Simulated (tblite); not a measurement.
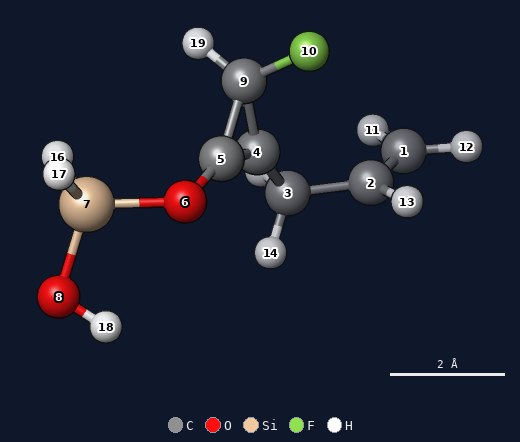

Fig. 1: The starting structure (ball-and-stick view, seen at a tilt; atoms are numbered from 1 in the order of the input). Bond lengths as drawn: C–C 1.32 to 1.50 Å, C–F 1.38 Å, C–H 1.09 to 1.12 Å, C–O 1.38 Å, H–O 0.99 Å, H–Si 1.45 to 1.49 Å and O–Si 1.72 to 1.74 Å.

**Geometry relaxation of C₆H₉FO₂Si (part 1 of 2)**

System: C₆H₉FO₂Si.
Method: GFN2-xTB geometry optimisation, gas phase (tblite 0.8.0).

It belongs to a series of runs on one base structure; here: H on C replaced by allyl.

## Log
```
step      E/eV     max force
  0    -870.53733    2.892
  1    -870.88049    1.823
  2    -871.08163    1.858
  3    -871.18880    1.315
  4    -871.23702    0.730
  5    -871.25475    0.406
  6    -871.27134    0.378
  7    -871.28652    0.243
  8    -871.29288    0.201
  9    -871.29829    0.176
 10    -871.30298    0.230
 11    -871.30850    0.234
 12    -871.31337    0.201
 13    -871.31670    0.149
 14    -871.31885    0.106
 15    -871.32120    0.128
 16    -871.32403    0.148
 17    -871.32673    0.127
 18    -871.32886    0.123
 19    -871.33089    0.106
 20    -871.33339    0.151
 21    -871.33635    0.169
 22    -871.33924    0.123
 23    -871.34163    0.126
 24    -871.34391    0.112
 25    -871.34688    0.141
 26    -871.35075    0.159
 27    -871.35478    0.144
 28    -871.35847    0.155
 29    -871.36204    0.160
 30    -871.36549    0.172
 31    -871.36857    0.118
 32    -871.37091    0.118
 33    -871.37284    0.132
 34    -871.37510    0.117
 35    -871.37807    0.123
 36    -871.38145    0.135
 37    -871.38468    0.137
 38    -871.38754    0.161
 39    -871.39078    0.216
 40    -871.39427    0.179
 41    -871.39880    0.124
 42    -871.40132    0.127
 43    -871.40674    0.139
 44    -871.41140    0.143
 45    -871.41635    0.145
 46    -871.42085    0.157
 47    -871.42612    0.224
 48    -871.42099    0.423
 49    -871.43768    0.264
 50    -871.44469    0.256
 51    -871.46716    0.313
 52    -871.47353    0.201
 53    -871.48002    0.161
 54    -871.48790    0.162
 55    -871.48992    0.121
 56    -871.49283    0.113
 57    -871.49539    0.128
 58    -871.49764    0.130
 59    -871.49983    0.140
 60    -871.50195    0.096
 61    -871.50322    0.087
 62    -871.50465    0.094
 63    -871.50607    0.088
 64    -871.50745    0.084
 65    -871.50857    0.072
 66    -871.50959    0.066
 67    -871.51060    0.083
 68    -871.51164    0.094
 69    -871.51255    0.095
 70    -871.51335    0.072
 71    -871.51411    0.081
 72    -871.51491    0.062
 73    -871.51568    0.068
 74    -871.51648    0.076
 75    -871.51738    0.082
 76    -871.51863    0.104
 77    -871.52025    0.121
 78    -871.52182    0.116
 79    -871.52303    0.079
 80    -871.52394    0.065
 81    -871.52477    0.077
 82    -871.52564    0.110
 83    -871.52658    0.098
 84    -871.52745    0.069
 85    -871.52806    0.057
 86    -871.52851    0.049
 87    -871.52897    0.060
 88    -871.52933    0.061
 89    -871.52967    0.057
 90    -871.52995    0.037
 91    -871.53022    0.031
 92    -871.53044    0.043
 93    -871.53070    0.045
 94    -871.53101    0.037
 95    -871.53133    0.039
 96    -871.53162    0.039
 97    -871.53187    0.036
 98    -871.53210    0.030
 99    -871.53233    0.037
100    -871.53257    0.034
101    -871.53280    0.044
102    -871.53300    0.032
103    -871.53319    0.031
104    -871.53337    0.032
105    -871.53358    0.042
106    -871.53385    0.048
107    -871.53415    0.044
108    -871.53444    0.056
109    -871.53475    0.057
110    -871.53509    0.043
111    -871.53546    0.042
112    -871.53576    0.044
113    -871.53612    0.060
114    -871.53650    0.045
115    -871.53695    0.064
116    -871.53737    0.050
117    -871.53777    0.054
118    -871.53812    0.067
119    -871.53853    0.059
120    -871.53904    0.051
121    -871.53947    0.052
122    -871.53970    0.053
123    -871.53987    0.039
124    -871.54005    0.035
125    -871.54032    0.036
126    -871.54057    0.032
127    -871.54077    0.037
128    -871.54092    0.037
129    -871.54113    0.043
130    -871.54154    0.050
131    -871.54219    0.064
132    -871.54298    0.061
133    -871.54380    0.048
134    -871.54442    0.066
135    -871.54528    0.074
136    -871.54605    0.073
137    -871.54550    0.350
138    -871.54710    0.137
139    -871.54750    0.048
140    -871.54784    0.062
141    -871.54818    0.120
142    -871.54871    0.079
143    -871.54904    0.043
144    -871.54920    0.026
145    -871.54933    0.023
146    -871.54944    0.028
147    -871.54953    0.031
148    -871.54966    0.035
149    -871.54981    0.034
150    -871.54995    0.030
151    -871.55012    0.027
152    -871.55029    0.030
153    -871.55043    0.029
154    -871.55042    0.114
155    -871.55061    0.029
156    -871.55070    0.032
157    -871.55091    0.040
158    -871.55103    0.031
159    -871.55118    0.033
160    -871.55132    0.030
161    -871.55143    0.024
162    -871.55152    0.062
163    -871.55159    0.018
164    -871.55169    0.018
165    -871.55181    0.017
166    -871.55185    0.019
167    -871.55194    0.020
168    -871.55203    0.019
169    -871.55211    0.016
170    -871.55216    0.015
171    -871.55221    0.022
172    -871.55224    0.029
173    -871.55228    0.037
174    -871.55234    0.036
175    -871.55240    0.029
176    -871.55247    0.017
177    -871.55252    0.015
178    -871.55256    0.014
179    -871.55261    0.018
180    -871.55267    0.020
181    -871.55273    0.016
182    -871.55279    0.020
183    -871.55286    0.019
184    -871.55294    0.016
185    -871.55300    0.015
186    -871.55302    0.036
187    -871.55305    0.012
188    -871.55306    0.007
```

## Trajectory as extended XYZ (Å, eV, eV/Å), 12 of the 189 frames kept, from step=0 to step=188
```
19
Properties=species:S:1:pos:R:3:forces:R:3 step=0 energy=-870.53733
C    -3.7097    0.7286    0.3876   -0.9150   0.0970   0.6450
C    -2.4496    0.9185    0.7133    0.2300   0.2690   0.9640
C    -1.3062    0.7889   -0.2322   -0.0440  -0.4770  -1.0320
C    -0.3535   -0.2728    0.1885    2.5810   0.3920   0.3500
C     0.9129   -0.5441    0.5617   -0.4880   1.0980   0.0860
O     2.2195   -0.1542    0.7994   -0.8840  -0.8100  -1.8980
Si    3.4081   -0.4306   -0.4439    0.5120   1.1150   0.5500
O     4.0715    1.0860   -0.9039   -1.8900  -1.1500   1.8620
C    -0.0256   -1.6966    0.5375    0.1100   0.9890  -0.5580
F    -0.5703   -2.1082    1.7400    0.2760  -0.7460  -0.3920
H    -4.0438    0.4750   -0.6220    0.0890   0.1240   0.5860
H    -4.4581    0.8502    1.2047    0.4230  -0.2190  -1.1100
H    -2.2128    1.1688    1.7684    0.0320  -0.1850  -0.8390
H    -0.7516    1.7277   -0.3723   -0.0880  -0.1320   0.3060
H    -1.7414    0.5406   -1.2376    0.3820  -0.0280   0.6160
H     2.7843   -1.0918   -1.5773   -0.1380   0.2130  -0.0810
H     4.4665   -1.3279    0.0977   -0.4550   0.5570   0.0080
H     3.6464    1.7549   -0.3075    0.8160  -0.5690  -0.9780
H     0.1035   -2.4038   -0.2896   -0.5490  -0.5390   0.9140
19
Properties=species:S:1:pos:R:3:forces:R:3 step=17 energy=-871.32673
C    -3.7042    0.7311    0.4239    0.0230  -0.0430   0.0130
C    -2.4345    0.8949    0.7396   -0.0420   0.0940  -0.0390
C    -1.3082    0.7828   -0.2474   -0.0390   0.0340   0.0480
C    -0.3034   -0.2011    0.1949    0.0410   0.0410  -0.0380
C     0.9214   -0.5213    0.5242    0.0030   0.0170  -0.0480
O     2.1914   -0.2024    0.6362    0.0080   0.0540  -0.0470
Si    3.4055   -0.4489   -0.4520   -0.0110  -0.0570   0.0430
O     4.0305    1.0006   -0.8009    0.0090   0.0060   0.0210
C    -0.0484   -1.6362    0.5127    0.0430  -0.0360   0.0200
F    -0.4769   -2.1583    1.7246   -0.0700   0.0080   0.1060
H    -4.0033    0.4765   -0.5807   -0.0350   0.0150   0.0280
H    -4.4919    0.8356    1.1497   -0.0010  -0.0160  -0.0060
H    -2.1324    1.1481    1.7474   -0.0340  -0.0390  -0.0200
H    -0.8198    1.7589   -0.3471    0.0020  -0.0420  -0.0200
H    -1.6906    0.4776   -1.2272   -0.0360   0.0280   0.0580
H     2.8276   -1.0096   -1.6642    0.0710  -0.0150  -0.0570
H     4.3780   -1.2632    0.2504    0.0430  -0.0320   0.0060
H     3.7124    1.7840   -0.3592    0.0430   0.0590   0.0030
H    -0.0629   -2.4399   -0.2127   -0.0190  -0.0770  -0.0720
19
Properties=species:S:1:pos:R:3:forces:R:3 step=34 energy=-871.37510
C    -3.7630    0.7031    0.4741    0.0350   0.0480  -0.0140
C    -2.4922    0.8974    0.7702   -0.0190  -0.1100   0.0040
C    -1.3892    0.7940   -0.2450   -0.0500   0.0410   0.0260
C    -0.3728   -0.2092    0.1331    0.0350   0.1020  -0.0210
C     0.8788   -0.5346    0.3448    0.0260   0.0550  -0.0270
O     2.1387   -0.1717    0.3633    0.0020   0.0470  -0.0380
Si    3.5217   -0.4591   -0.4741   -0.0330  -0.0430  -0.0010
O     4.2350    0.9735   -0.6962    0.0060  -0.0160   0.0020
C    -0.1097   -1.6241    0.5240    0.0270  -0.0020  -0.0160
F    -0.4427   -2.0387    1.8078    0.0450   0.0440   0.0940
H    -4.0623    0.4873   -0.5393   -0.0790  -0.0510   0.0330
H    -4.5493    0.7662    1.2073    0.0480   0.0220  -0.0170
H    -2.1762    1.1237    1.7799   -0.0110  -0.0280  -0.0300
H    -0.8921    1.7655   -0.3394    0.0090  -0.0300  -0.0330
H    -1.8114    0.5167   -1.2170   -0.0030   0.0380   0.0320
H     3.2329   -1.0072   -1.7934   -0.0340   0.0000   0.0320
H     4.3602   -1.2856    0.3762    0.0080  -0.0400   0.0340
H     3.9094    1.7949   -0.3388   -0.0240  -0.0220   0.0410
H    -0.2255   -2.4829   -0.1252    0.0120  -0.0550  -0.1020
19
Properties=species:S:1:pos:R:3:forces:R:3 step=51 energy=-871.46716
C    -3.8938    0.6248    0.5885    0.1100  -0.0230  -0.0280
C    -2.5976    0.7823    0.7862   -0.0030   0.1320   0.0430
C    -1.5480    0.8173   -0.2884   -0.1420   0.0630  -0.0650
C    -0.4212   -0.0957   -0.0239    0.1270   0.1500   0.0590
C     0.8674   -0.3350   -0.0510    0.0690  -0.0520   0.1730
O     2.0849    0.0934   -0.2626    0.1990  -0.1530  -0.0210
Si    3.5946   -0.5649   -0.4482   -0.1300   0.0090   0.1330
O     4.5151    0.7630   -0.4244    0.0310  -0.0570   0.0310
C     0.0164   -1.4304    0.4680   -0.0460   0.0250   0.0070
F    -0.0083   -1.6822    1.8410    0.0490   0.0710  -0.0360
H    -4.2952    0.4762   -0.4017   -0.0480  -0.0190   0.0350
H    -4.6009    0.6373    1.4058    0.1060  -0.0130  -0.1440
H    -2.2191    0.9479    1.7841    0.0470  -0.0600   0.0750
H    -1.1514    1.8370   -0.3860   -0.0240  -0.0780   0.0880
H    -1.9775    0.5454   -1.2531   -0.2110  -0.0270  -0.1100
H     3.6948   -1.1385   -1.7811   -0.0480  -0.0410  -0.0220
H     3.9634   -1.5002    0.6246   -0.1640   0.2270  -0.1390
H     4.1548    1.5983   -0.1347    0.0320  -0.0010   0.0060
H    -0.1882   -2.3666   -0.0309    0.0450  -0.1540  -0.0860
19
Properties=species:S:1:pos:R:3:forces:R:3 step=68 energy=-871.51164
C    -3.8879    0.5751    0.6331   -0.0240   0.0140   0.0030
C    -2.5914    0.7360    0.8123   -0.0300   0.0140  -0.0140
C    -1.6092    0.8197   -0.3193   -0.0010   0.0130  -0.0020
C    -0.4157   -0.0203   -0.0969    0.0010   0.0700  -0.0630
C     0.8787   -0.2113   -0.1625    0.0490  -0.0310   0.0440
O     2.0893    0.2048   -0.4373   -0.0430  -0.0150   0.0130
Si    3.5393   -0.5904   -0.4271   -0.0460   0.0220   0.0510
O     4.6053    0.6144   -0.3076    0.0510  -0.0100  -0.0510
C     0.0932   -1.3237    0.4130    0.0180  -0.0050   0.0010
F     0.1481   -1.5186    1.7945   -0.0010  -0.0160   0.0040
H    -4.3142    0.4773   -0.3514   -0.0150  -0.0200  -0.0350
H    -4.5841    0.5488    1.4521    0.0040  -0.0240   0.0530
H    -2.1788    0.8373    1.8067    0.0370  -0.0150  -0.0340
H    -1.2795    1.8573   -0.4362    0.0200   0.0200   0.0050
H    -2.0962    0.5177   -1.2523   -0.0190  -0.0120   0.0110
H     3.7143   -1.2350   -1.7197   -0.0080  -0.0090  -0.0070
H     3.6141   -1.4804    0.7209    0.0090  -0.0140   0.0150
H     4.3268    1.4933   -0.0621    0.0170   0.0300   0.0120
H    -0.0619   -2.2926   -0.0480   -0.0180  -0.0120  -0.0090
19
Properties=species:S:1:pos:R:3:forces:R:3 step=85 energy=-871.52806
C    -3.8771    0.5350    0.6599    0.0080   0.0150   0.0010
C    -2.5789    0.7261    0.7896    0.0040   0.0030  -0.0180
C    -1.6259    0.8393   -0.3655    0.0170   0.0010  -0.0020
C    -0.4286    0.0031   -0.1446    0.0160   0.0430   0.0340
C     0.8706   -0.1633   -0.1056   -0.0020  -0.0100  -0.0530
O     2.0897    0.2691   -0.3102   -0.0010  -0.0360  -0.0090
Si    3.5123   -0.5696   -0.3809   -0.0040  -0.0060   0.0410
O     4.6350    0.5836   -0.4596    0.0130   0.0190  -0.0150
C     0.0639   -1.3052    0.3743    0.0480   0.0100  -0.0090
F     0.0322   -1.5365    1.7515   -0.0320  -0.0130   0.0000
H    -4.3437    0.4505   -0.3082   -0.0110  -0.0200  -0.0030
H    -4.5297    0.4670    1.5126   -0.0100  -0.0050   0.0060
H    -2.1246    0.8069    1.7677   -0.0080   0.0070  -0.0050
H    -1.2995    1.8787   -0.4791   -0.0090   0.0090   0.0180
H    -2.1234    0.5404   -1.2936   -0.0110  -0.0240   0.0280
H     3.5917   -1.2815   -1.6459   -0.0060  -0.0150   0.0010
H     3.6422   -1.4028    0.8086   -0.0010   0.0160  -0.0090
H     4.5252    1.4332   -0.0390   -0.0020  -0.0050   0.0070
H    -0.0410   -2.2649   -0.1199   -0.0100   0.0120  -0.0130
```

Timing: the GFN2-xTB geometry optimisation behind this (19 atoms in its input) took 1.6 s of wall time on one thread of Arm Neoverse V1, with a peak memory of 0.18 GiB. The host was shared, so the time is rough.
